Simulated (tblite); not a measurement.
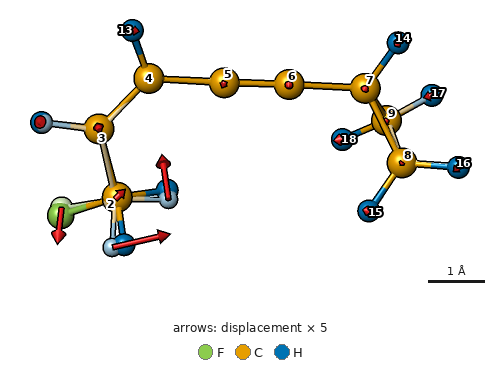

This is a relaxation of C8H9F. The starting structure is drawn faded, the final one solid; red arrows show the displacements, 5 times their true length. The two geometries are superimposed by the best rigid fit.

Style: ball-and-stick. Shown at a tilt.

Level of theory: tblite, GFN2-xTB geometry optimisation, gas phase. 

Atoms of which element are displaced furthest, and by how much?

Answer. Hydrogen: up to 0.22 Å, against 0.16 Å for fluorine.

What did the optimiser do to the structure, and how much energy did it gain?

Answer. The energy falls by 1.15 kcal/mol in 72 geometry steps. The largest move after the best rigid fit is that of an H atom, 0.22 Å. By element the largest moves are H 0.22 Å, F 0.16 Å, C 0.06 Å. Among the contacts that change: C–F 1.360 → 1.377 Å, C–H 1.096 → 1.079 Å, C–C 1.420 → 1.407 Å, C–C 1.497 → 1.509 Å. Among the angles between lasting bonds that change: C–C–C 126.1° → 123.7°, C–C–H 118.6° → 120.9°, C–C–H 108.9° → 111.1°. Cost: 0.75 s on 1 thread of Arm Neoverse N1 (shared host).
